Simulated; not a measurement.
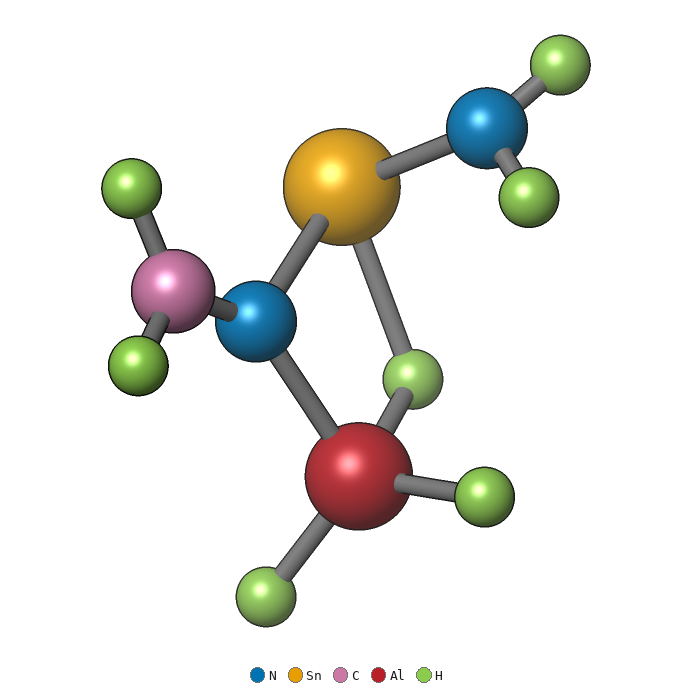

The geometry was computed by an optimisation with PBE0-D4/def2-TZVP. No frequency run is at hand to confirm it as a minimum. Program: an electronic-structure code.

At this fixed geometry, give HOMO energy (eV), dipole (D), HOMO–LUMO gap (eV) at these levels: B3LYP-D4/def2-TZVPP; PBE-D4/def2-TZVPP; r2SCAN-D4/def2-TZVPP; ωB97M-V/def2-TZVPP.

```csv
level,HOMO energy (eV),dipole (D),HOMO–LUMO gap (eV)
B3LYP-D4/def2-TZVPP,−6.67,2.54,4.82
PBE-D4/def2-TZVPP,−5.68,2.42,3.00
r2SCAN-D4/def2-TZVPP,−5.94,2.49,3.43
ωB97M-V/def2-TZVPP,−8.99,2.58,9.43
```

Timing: 4 timed runs behind this (inputs of 12 atoms) took 7.5 to 13 s of wall time each, on one NVIDIA H100 GPU, with 2 threads of AMD EPYC 7R13. The hosts and some GPUs were shared, and the program was a development build.
